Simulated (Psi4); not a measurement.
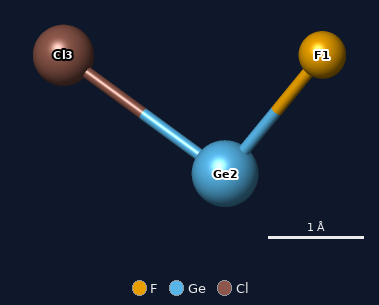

Figure 1. The structure as given in the input (ball-and-stick view, seen at a tilt; atoms are numbered from 1 in the order of the input). Sticks mark near contacts.

# Property calculation, with input and output: GeClF

GeClF, SMILES [F][Ge][Cl], computed with PBE0/6-31G*, RKS (Psi4 1.11).

The geometry comes from this level: PBE0-D4/def2-TZVP.

### Input (input.in)
```
memory 1.6 GB

molecule m {
  F      0.110400     1.418700     0.206200
  Ge    -0.762800     0.035600    -0.410300
  Cl     0.641600    -1.519100     0.191000
  symmetry c1
}

set basis 6-31G*
set puream true
set scf_type df
set dft_radial_points 99
set dft_spherical_points 590
set df_basis_scf def2-universal-jfit

E, wfn = energy("pbe0", return_wfn=True)
oeprop(wfn, "DIPOLE", "QUADRUPOLE", "MULLIKEN_CHARGES", "LOWDIN_CHARGES")
```

Machine: 1 thread of Intel Xeon (Emerald Rapids), 16 GiB of memory available, shared host.

Command:
```bash
psi4 -n 1 input.in input.out
```

### The program's output
```
Psi4 1.11 release

   => Loading Basis Set <=

    Name: 6-31G*
    Role: ORBITAL
    Keyword: BASIS

         ---------------------------------------------------------
                                   SCF
                              RKS Reference
                        1 Threads,   1525 MiB Core
         ---------------------------------------------------------

  ==> Geometry <==

    Molecular point group: c1
    Full point group: Cs

    Geometry (in Angstrom), charge = 0, multiplicity = 1:

       Center              X                  Y                   Z               Mass
    ------------   -----------------  -----------------  -----------------  -----------------
         F            0.487872817879     1.609328188104     0.000000000000    18.998403162730
         GE          -0.573631200357     0.220542632566    -0.000000000000    73.921177761000
         CL           0.947548658401    -1.340548324844     0.000000000000    34.968852682000

  Running in c1 symmetry.

  Rotational constants: A =      0.41908  B =      0.12426  C =      0.09584 [cm^-1]
  Rotational constants: A =  12563.66539  B =   3725.36707  C =   2873.36067 [MHz]
  Nuclear repulsion =  246.377351934708940

  Charge       = 0
  Multiplicity = 1
  Electrons    = 58
  Nalpha       = 29
  Nbeta        = 29

  ==> Algorithm <==

  SCF Algorithm Type is DF.
  DIIS enabled.
  MOM disabled.
  Fractional occupation disabled.
  Guess Type is SAD.
  Energy threshold   = 1.00e-06
  Density threshold  = 1.00e-06
  Integral threshold = 1.00e-12

  ==> Primary Basis <==

  Basis Set: 6-31G*
    Blend: 6-31G*
    Number of shells: 26
    Number of basis functions: 64
    Number of Cartesian functions: 69
    Spherical Harmonics?: true
    Max angular momentum: 2

  ==> DFT Potential <==

   => LibXC <=

    Version 7.1.2

   => Composite Functional: PBE0 <=

    PBE0 Hyb-GGA Exchange-Correlation Functional

    Deriv               =              1
    GGA                 =           TRUE
    Meta                =          FALSE

    Exchange Hybrid     =           TRUE
    MP2 Hybrid          =          FALSE

   => Exchange Functionals <=

    0.7500   Perdew, Burke & Ernzerhof

   => Exact (HF) Exchange <=

    0.2500               HF

   => Correlation Functionals <=

    1.0000   Perdew, Burke & Ernzerhof

   => LibXC Density Thresholds  <==

    XC_HYB_GGA_XC_PBEH:  1.00E-15

   => Molecular Quadrature <=

    Radial Scheme          =       TREUTLER
    Pruning Scheme         =           NONE
    Nuclear Scheme         =       TREUTLER

    Blocking Scheme        =         OCTREE
    BS radius alpha        =              1
    Pruning alpha          =              1
    Radial Points          =             99
    Spherical Points       =            590
    Total Points           =         166206
    Total Blocks           =           1315
    Max Points             =            256
    Max Functions          =             62
    Weights Tolerance      =       1.00E-15

   => Loading Basis Set <=

    Name: DEF2-UNIVERSAL-JFIT
    Role: JKFIT
    Keyword: DF_BASIS_SCF

  ==> Integral Setup <==

  DFHelper Memory: AOs need 0.006 GiB; user supplied 0.893 GiB.
  SCF_SUBTYPE=INCORE selected. In-core MEM_DF algorithm will be used.
  Using in-core AOs.

  ==> MemDFJK: Density-Fitted J/K Matrices <==

    J tasked:                   Yes
    K tasked:                   Yes
    wK tasked:                   No
    Memory [MiB]:               914
    Algorithm:                 Core
    Schwarz Cutoff:           1E-12
    Mask sparsity (%):       2.1484
    Fitting Condition:        1E-10

   => Auxiliary Basis Set <=

  Basis Set: DEF2-UNIVERSAL-JFIT
    Blend: DEF2-UNIVERSAL-JFIT
    Number of shells: 50
    Number of basis functions: 158
    Number of Cartesian functions: 197
    Spherical Harmonics?: true
    Max angular momentum: 4

  Cached 100.0% of DFT collocation blocks in 0.224 [GiB].

  Minimum eigenvalue in the overlap matrix is 3.4120939015E-02.
  Reciprocal condition number of the overlap matrix is 1.0577010149E-02.
    Using symmetric orthogonalization.

  ==> Pre-Iterations <==

  SCF Guess: Superposition of Atomic Densities via on-the-fly atomic UHF (no occupation information).

   -------------------------
    Irrep   Nso     Nmo
   -------------------------
     A         64      64
   -------------------------
    Total      64      64
   -------------------------

  ==> Iterations <==

                           Total Energy        Delta E     RMS |[F,P]|

   @DF-RKS iter SAD: -2627.74474455617246   -2.62774e+03   0.00000e+00
   @DF-RKS iter   1: -2630.04625069179929   -2.30151e+00   3.99270e-02 DIIS/ADIIS
   @DF-RKS iter   2: -2628.66784775329097    1.37840e+00   6.38631e-02 DIIS/ADIIS
   @DF-RKS iter   3: -2631.19266916633023   -2.52482e+00   4.75100e-03 DIIS/ADIIS
   @DF-RKS iter   4: -2631.20430380647258   -1.16346e-02   1.59340e-03 DIIS/ADIIS
   @DF-RKS iter   5: -2631.20799020876620   -3.68640e-03   2.08147e-04 DIIS/ADIIS
   @DF-RKS iter   6: -2631.20803847880143   -4.82700e-05   3.25966e-05 DIIS
   @DF-RKS iter   7: -2631.20804066673691   -2.18794e-06   1.20549e-05 DIIS
   @DF-RKS iter   8: -2631.20804106161540   -3.94878e-07   2.68970e-06 DIIS
   @DF-RKS iter   9: -2631.20804108021548   -1.86001e-08   3.41239e-07 DIIS
  Energy and wave function converged.

  ==> Post-Iterations <==

   Electrons on quadrature grid:
      Ntotal   =   57.9999996028 ; deviation = -3.972e-07

    Orbital Energies [Eh]
    ---------------------

    Doubly Occupied:

       1A   -398.531238     2A   -101.658713     3A    -49.549355
       4A    -44.085833     5A    -44.083645     6A    -44.082528
       7A    -24.764464     8A     -9.450719     9A     -7.167599
      10A     -7.160396    11A     -7.159057    12A     -6.277023
      13A     -4.457486    14A     -4.454635    15A     -4.450908
      16A     -1.252455    17A     -1.228778    18A     -1.227417
      19A     -1.224347    20A     -1.221435    21A     -1.163596
      22A     -0.841966    23A     -0.555398    24A     -0.442959
      25A     -0.430172    26A     -0.423253    27A     -0.350399
      28A     -0.342338    29A     -0.307980

    Virtual:

      30A     -0.103717    31A     -0.005667    32A      0.017099
      33A      0.117780    34A      0.176653    35A      0.178273
      36A      0.236885    37A      0.387810    38A      0.403492
      39A      0.444585    40A      0.469677    41A      0.508708
      42A      0.512127    43A      0.556578    44A      0.577355
      45A      0.708059    46A      0.880358    47A      0.883463
      48A      0.948795    49A      0.953319    50A      1.204795
      51A      1.302719    52A      1.326040    53A      1.360923
      54A      1.774920    55A      1.860753    56A      1.865767
      57A      1.956041    58A      1.977374    59A      2.339563
      60A      3.329962    61A      3.332885    62A      3.379330
      63A      3.400099    64A      3.543168

    Final Occupation by Irrep:
              A
    DOCC [    29 ]
    NA   [    29 ]
    NB   [    29 ]

  @DF-RKS Final Energy: -2631.20804108021548

   => Energetics <=

    Nuclear Repulsion Energy =            246.3773519347089405
    One-Electron Energy =               -4156.4341124105631025
    Two-Electron Energy =                1367.2202761263670254
    DFT Exchange-Correlation Energy =     -88.3715567307279457
    Empirical Dispersion Energy =           0.0000000000000000
    VV10 Nonlocal Energy =                  0.0000000000000000
    Total Energy =                      -2631.2080410802154802

Computation Completed

Properties will be evaluated at   0.000000,   0.000000,   0.000000 [a0]

Properties computed using the SCF density matrix

 Multipole Moments:

 ------------------------------------------------------------------------------------
     Multipole            Electronic (a.u.)      Nuclear  (a.u.)        Total (a.u.)
 ------------------------------------------------------------------------------------

 L = 1.  Multiply by 2.5417464519 to convert [e a0] to [Debye]
 Dipole X            :         -4.9027424            4.0496531           -0.8530892
 Dipole Y            :          2.4037637           -2.3583850            0.0453787
 Dipole Z            :         -0.0000000            0.0000000           -0.0000000
 Magnitude           :                                                    0.8542953

 ------------------------------------------------------------------------------------

	total time  =          3 seconds =       0.05 minutes

Properties will be evaluated at   0.000000,   0.000000,   0.000000 [a0]
OEProp: No title given, name of density matrix used for the following properties is 'SCF density'

 Multipole Moments:

 ------------------------------------------------------------------------------------
     Multipole            Electronic (a.u.)      Nuclear  (a.u.)        Total (a.u.)
 ------------------------------------------------------------------------------------

 L = 1.  Multiply by 2.5417464519 to convert [e a0] to [Debye]
 Dipole X            :         -4.9027424            4.0496531           -0.8530892
 Dipole Y            :          2.4037637           -2.3583850            0.0453787
 Dipole Z            :         -0.0000000            0.0000000           -0.0000000
 Magnitude           :                                                    0.8542953

 L = 2.  Multiply by 1.3450342976 to convert [e a0^2] to [Debye ang]
 Quadrupole XX       :       -125.8722302           99.7587349          -26.1134952
 Quadrupole XY       :         66.0648522          -66.3360576           -0.2712054
 Quadrupole XZ       :          0.0000000            0.0000000            0.0000000
 Quadrupole YY       :       -226.1376742          197.8943837          -28.2432905
 Quadrupole YZ       :          0.0000000           -0.0000000            0.0000000
 Quadrupole ZZ       :        -23.5965062            0.0000000          -23.5965062
 Traceless XX        :         -0.6700933            0.5410287           -0.1290646
 Traceless YY        :       -100.9355373           98.6766775           -2.2588599
 Traceless ZZ        :        101.6056307          -99.2177062            2.3879245

 ------------------------------------------------------------------------------------
  Mulliken Charges: (a.u.)
   Center  Symbol    Alpha    Beta     Spin     Total
       1     F     4.69562  4.69562  0.00000 -0.39125
       2    GE    15.69899 15.69899  0.00000  0.60203
       3    CL     8.60539  8.60539  0.00000 -0.21078

   Total alpha = 29.00000, Total beta = 29.00000, Total charge =  0.00000

  Lowdin Charges: (a.u.)
   Center  Symbol    Alpha    Beta     Spin     Total
       1     F     4.62600  4.62600  0.00000 -0.25199
       2    GE    15.81342 15.81342  0.00000  0.37316
       3    CL     8.56058  8.56058  0.00000 -0.12117

  Total alpha = 29.00000, Total beta = 29.00000, Total charge =  0.00000

    Psi4 run time: 0:00:03.12
```

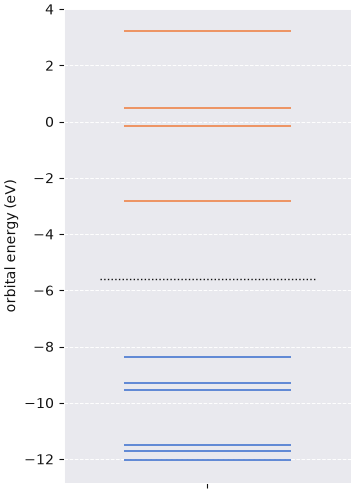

Figure 2. Orbital energies near the frontier; the dotted line parts filled from empty levels, and levels within 0.02 eV of each other stand side by side. Highest filled −8.38 eV, lowest empty −2.82 eV, 5.56 eV apart.

### Key numbers

```tsv
quantity	value
outcome	converged
total energy	−2631.208041 hartree
basis functions	64
HOMO	−8.38 eV
LUMO	−2.82 eV
dipole moment	2.17 D
wall time	4.2 s
peak memory	0.45 GiB
```

These settings are looser than, or depart from, a standard set-up, so the numbers are not reference values for this system. The record of the run, not the program, notes: Coulomb fitting set used for exchange.
